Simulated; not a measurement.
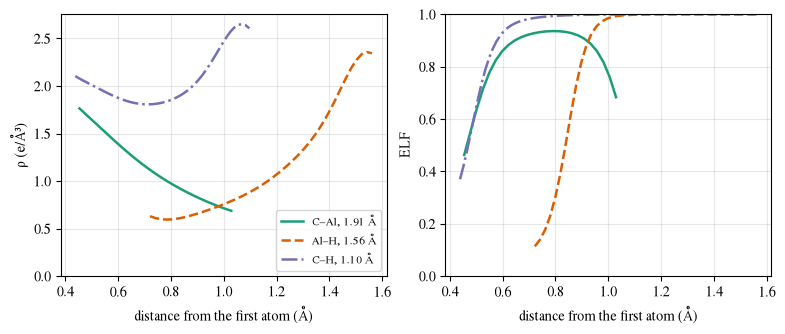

*C2H7Al2 (charge +1). Electron density and electron localisation function along straight lines between neighbouring atoms. The curves leave out the atomic cores.*

Geometry: PBE0-D3(BJ)/pcseg-1.

All numbers below come from isolated molecule in a Gaussian basis; Kohn-Sham density functional theory, functional PBE0.

```xyz
11

C     1.9948   -1.5002    2.9029
C    -1.2772   -0.7583    1.1471
Al    0.5470   -1.0829    1.7218
Al   -0.5613   -0.4468   -0.6276
H     2.5327   -2.3922    2.5535
H     1.6361   -1.6870    3.9228
H     2.7180   -0.6735    2.9335
H     1.0710   -0.7609   -0.0030
H    -1.7891    0.0972    1.6202
H    -1.9759   -1.6066    1.2470
H    -0.6377   -0.1052   -2.1485
```

Question: Compare the contacts.

Answer: C–Al (1.91 Å): ρ is about 0.76 e/Å³ halfway; the ELF peaks at about 0.95 between the atoms (a shared but strongly polarised pair).
Al–H (1.56 Å): the density is about 0.6 e/Å³ at the midpoint; the ELF climbs to about 1 towards the hydrogen.
C–H (1.10 Å): ρ at the midpoint is about 1.9 e/Å³; the ELF climbs to about 1 towards the hydrogen; a covalent bond by its length.

Time and hardware: the run behind this (11 atoms in its input) took 5.7 s of wall time on 2 threads of Arm Neoverse V2. Launch command: `dft run input.yaml --threads 2 --pin off --max-ram 4350MiB --events-out events.jsonl --progress --plain --runs-dir runs`. The host was shared with other jobs. The program was a development build.
